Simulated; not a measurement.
# A field across 16 layers of GaN(110)

16 layers of GaN(110) in a weak electric field along the normal (PBE in the unnamed code), with the atoms held in place. The curve is the change of the local field over that of the applied one, averaged over planes and then over 1.6 Å along z; ticks mark the 16 atomic layers.

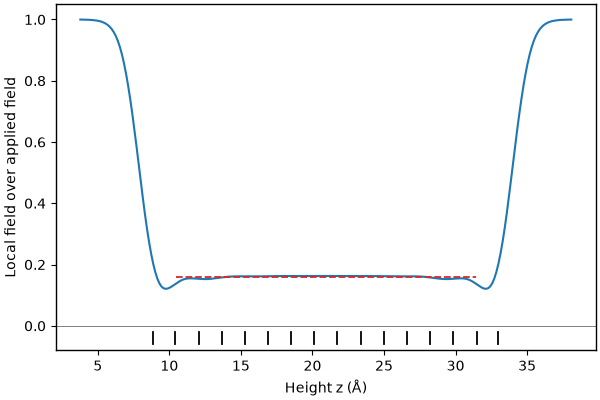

At the edges of the plot the field comes close to the applied one. In the middle it averages 0.16 of the applied field (dashed), whose inverse, about 6.3, is a rough figure for the permittivity of the interior across the layers, from the electrons alone since the atoms are held.

Values given without a source come from calculations.

Measured cost of this study's runs, whether or not they are used above (unnamed code, SCF, PBE, GaN, 32 atoms, k-mesh 8×6×1, cutoff 420 eV): 2 runs, 2.7 min each, on 4 threads of Arm Neoverse V1, shared host.
